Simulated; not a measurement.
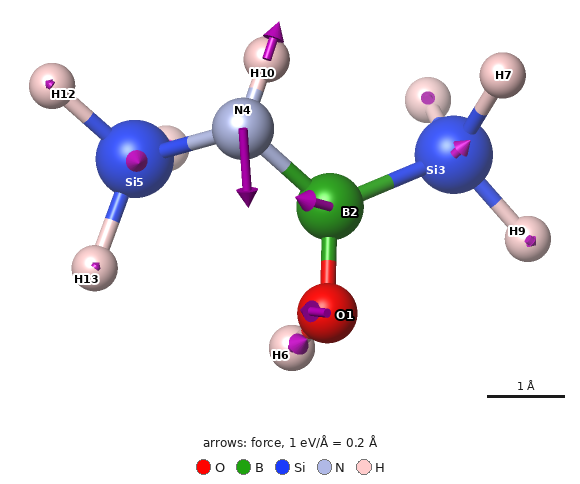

Starting geometry of BSi₂NH₈O (coarse preliminary run) with the computed forces as purple arrows. Style: ball-and-stick. Shown face on.

The start comes from a force field.

These are results of RKS PBE-D4/def2-SVP, not measurements. Set-up: force threshold 0.03 eV/Å; at most 200 steps.

### What follows when this structure is relaxed?

It isn't relaxed: the largest force vector, on the N atom, is 5.32 eV/Å. The final displacements have little in common with the starting forces (cosine between the two patterns 0.14). The atom that moves furthest after the best rigid fit is an H atom (1.36 Å). Largest moves by element: H 1.36 Å, O 1.28 Å, N 0.79 Å, B 0.61 Å, Si 0.43 Å. Among the contacts that change: B–N 1.579 → 1.424 Å, B–Si 1.933 → 2.046 Å, H–O 1.032 → 0.971 Å, N–Si 1.836 → 1.776 Å. Bond angles that change, for instance: B–N–Si 104.2° → 124.5°, B–N–H 107.9° → 118.0°, Si–N–H 107.8° → 117.5°. Among other motions, groups turn about B–O by about 95°, B–Si by about 30°. Over 14 accepted moves (15 points after the start) the energy falls by 39.7 kcal/mol. The largest force component goes from 5.1 to 0.028 eV/Å. The line search rejected the trial step at point 9 of the run, counted from 0.

Time and hardware: the run behind this (13 atoms in its input) took 24 s of wall time on 4 threads of Arm Neoverse V1. Command: `dft run in.yaml --threads 4 --pin off --events-out ev --progress --plain --max-ram 10444MiB`. The host was shared with other jobs. The program was a development build.
